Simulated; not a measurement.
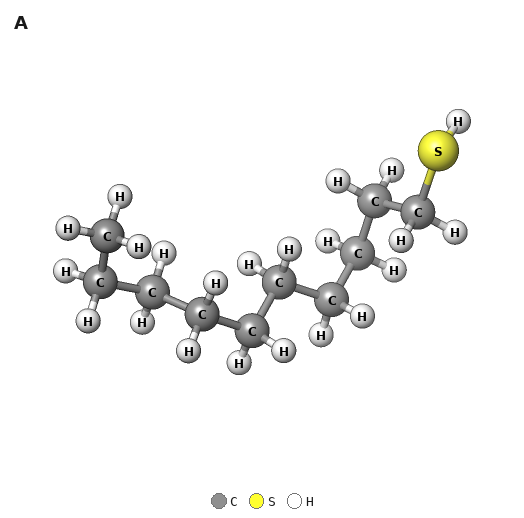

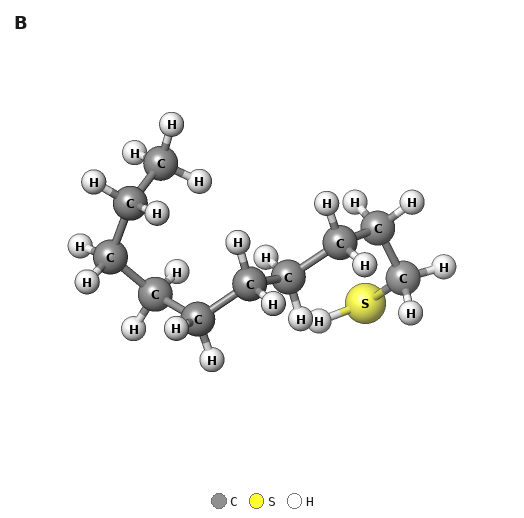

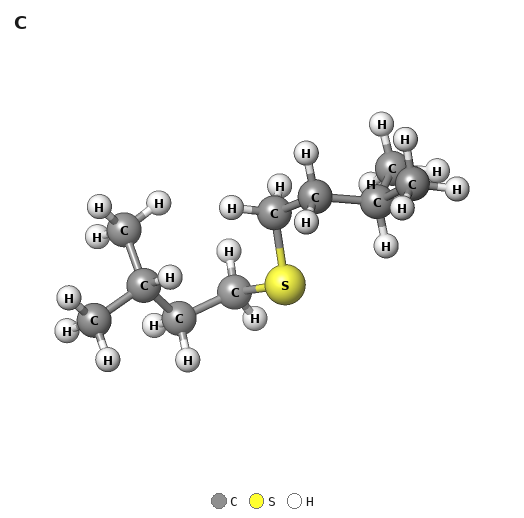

3 stationary structures of one formula. Geometries: PBE0-D4/def2-TZVP. Electronic energies: CCSD(T)/CBS (MP2 limit from def2-TZVPP and def2-QZVPP plus CCSD(T) − MP2), without zero-point energy. No frequency run is at hand to confirm each as a minimum. Each is one conformer, not always the lowest.

Which structure is the most stable?

C is lowest; A lies 12.1 kJ/mol above it, B lies 28.6 kJ/mol above it. A is `CCCCCCCCCCS`, B is `CCCCCCCCCCS`, C is `CC(C)CCSCCC(C)C`.
